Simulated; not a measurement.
**BFH3NO···HCl: density, localisation and related maps**

```xyz
9

B     0.1175   -0.2717   -0.1797
F     0.1031   -0.5850    1.1306
N     1.3450   -0.1903   -0.8402
H     2.2273   -0.3498   -0.3789
H     1.4055    0.0584   -1.8174
O    -1.0591   -0.1087   -0.8459
H    -1.8205   -0.1117   -0.2550
Cl   -0.2164    2.4533    1.1967
H     0.0378    1.3730    1.9348
```

Not at a stationary point (largest force 1.1 eV/Å).

Level of theory: RKS CAM-B3LYP/cc-pVDZ.

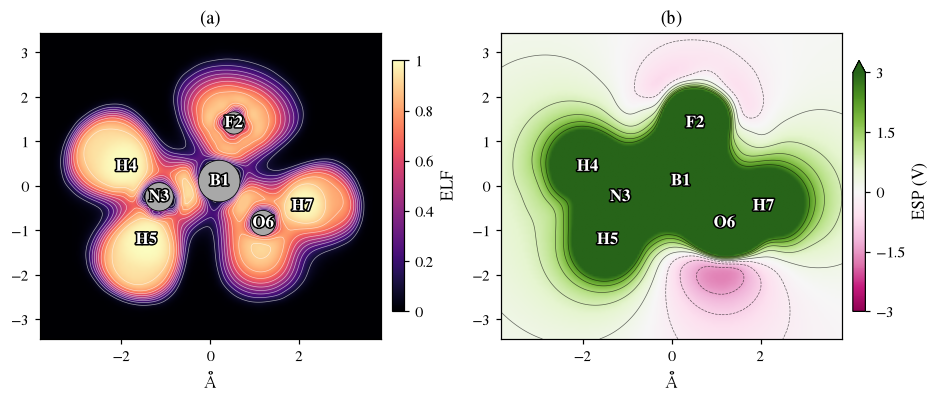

Figure 1. (a) ELF; (b) molecular electrostatic potential on the plane of atoms H4, N3 and H5. Grey discs cover the atomic cores in the ELF map.

### Describe what can be read from this map.

- The section cuts through B, F, N, H and O sites.
- B–F (1.35 Å): the ELF peaks at about 0.85 between the atoms (a shared but strongly polarised pair).
- B–O (1.36 Å): the ELF peaks at about 0.90 between the atoms; a polar covalent bond.
- B–N (1.40 Å): the ELF peaks at about 0.95 between the atoms, as expected for a short, strongly polar bond.
- O–H (0.96 Å): the ELF climbs to about 1 towards the hydrogen, as it does in any bond to H: an ordinary covalent bond to hydrogen.
- N–H (1.01 Å): the ELF climbs to about 1 towards the hydrogen; a covalent bond by its length.
- The ELF also peaks beside O6 and F2, away from the bonds: lone-pair regions.
- Outside the dense part of the complex the potential is most negative (−1.7 V) near O6.

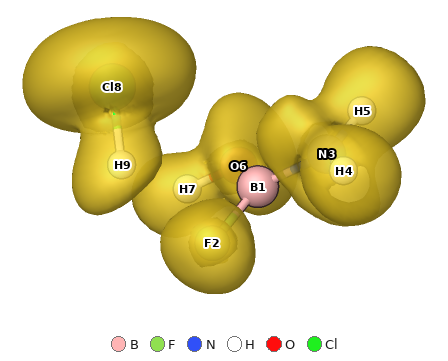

Figure 2. Isosurface of the ELF at 0.75 (yellow), seen from one side. Only the valence region is drawn (cores and ρ < 0.01 e/Å³ removed).

### What do the ELF domains correspond to?

The surface consists of one region on F in which the atom's valence shell and bonds are merged, one joined region spread over several atoms (Cl, H), in which their bonds and any lone pairs are merged, one joined region spread over several atoms (H, N), in which their bonds and any lone pairs are merged and one joined region spread over several atoms (H, O), in which their bonds and any lone pairs are merged.


F2···H9 (2.12 Å): the ELF dips to about 0.05 between them.

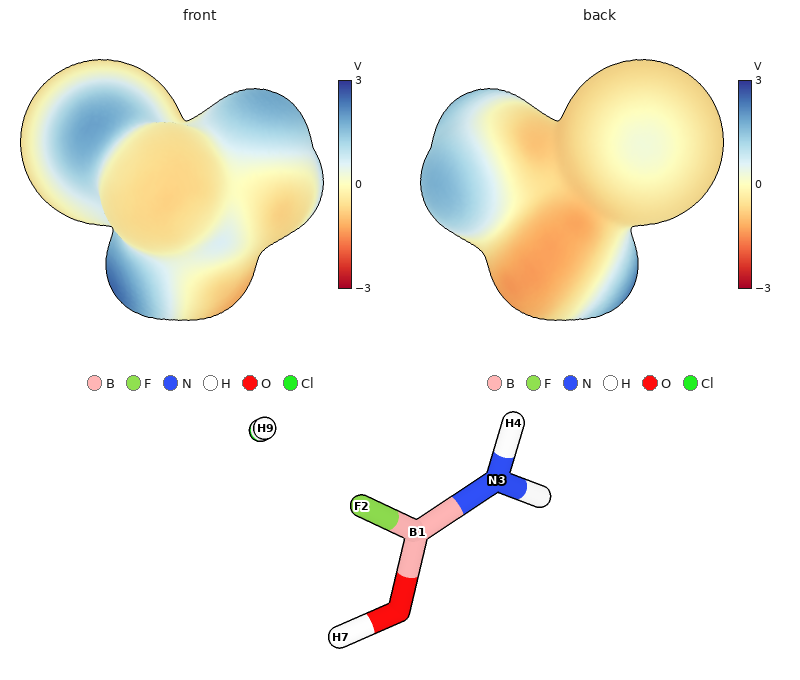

Figure 3. The molecular electrostatic potential painted on the density surface at 0.002 e/bohr³, seen from the front and from behind; the colour scale runs from red (negative) to blue (positive). The bare structure is drawn below in the same view.

### Describe the electrostatic potential map.

The most negative region (about −1.3 V) lies over O6, the most positive (about +2.4 V) over H7. Cl8 shows a σ-hole: about +0.3 V at the tip opposite its bond, against about −0.6 V on its flanks. O6 is a likely acceptor of a hydrogen bond.

The CAM-B3LYP/cc-pVDZ relaxation behind this (9 atoms in its input) took 19 s of wall time on 4 threads of Arm Neoverse V2, with a peak memory of 0.23 GiB. Launch command: `dft run input.yaml --threads 4 --pin off --max-ram 5120MiB --backend cpu --events-out ev --progress --plain --runs-dir out`. The host was shared with other jobs. The program was a development build.
